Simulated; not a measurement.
# Electrostatic potential of Ca/Ta(110)

A slab of Ca/Ta(110) between vacuum on both sides (PBE, 6 × 6 k-points in the plane). The curve is the electrostatic potential energy of an electron, averaged over planes parallel to the surface; zero is the Fermi level.

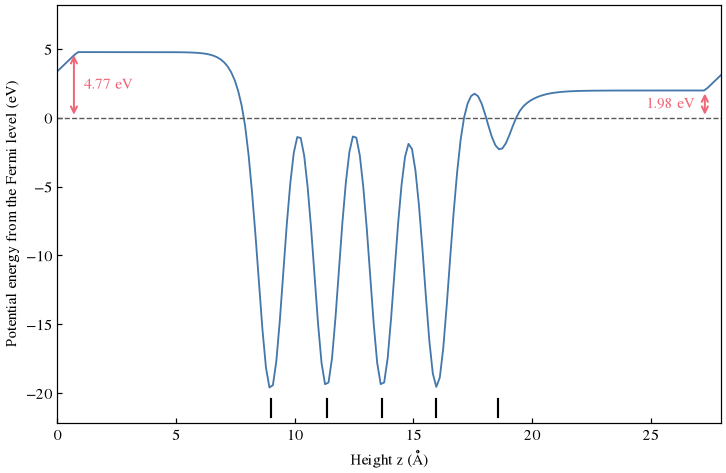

Away from the slab the potential is flat, and its height above the Fermi level is the work function: 1.98 eV on the upper face and 4.77 eV on the lower one. The difference of 2.79 eV is the step that the slab's dipole makes between its two sides. The kink at the cell's edge is the counter-step of the dipole correction. The ticks at the foot mark the five atomic layers, the adsorbate among them, 9.6 Å from the first to the last. There is one Ca atom to 31.0 Å² of surface. Ca sits on the upper face alone, in hollows; whether it would rather sit elsewhere isn't told here. The lower face is bare. Near the atoms the curve depends on how their cores are smoothed; only its flat parts count here. With so few layers the work function can still change by about a tenth of an eV as the slab grows.

Unless a measurement is named, the values are calculated.

Run time: 9 min on 4 threads of Arm Neoverse V1, shared host (relaxation of atoms and DOS, PBE, CaTa16, 17 atoms, k-mesh 6×6×1, cutoff 420 eV).
